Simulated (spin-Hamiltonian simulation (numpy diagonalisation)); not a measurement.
# Muonium with an anisotropic coupling

Computed from the exact levels of a muon and an electron spin that couple to one another. The muon's hyperfine coupling is 171 MHz along its axis and 96.0 MHz across it; the field makes 54.7° with the axis. In the right-hand plot larger points have a larger amplitude, and those under 0.02 are left out.

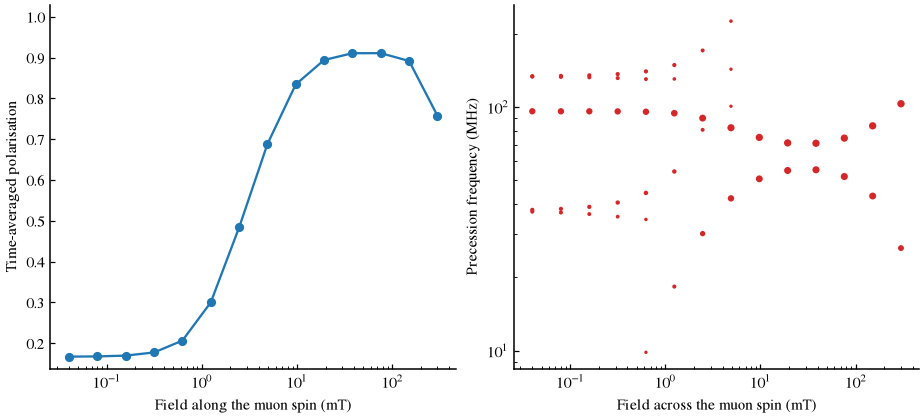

At the lowest field the muon keeps 17 % of its polarisation on average; at 300 mT along its spin it keeps 76 %.
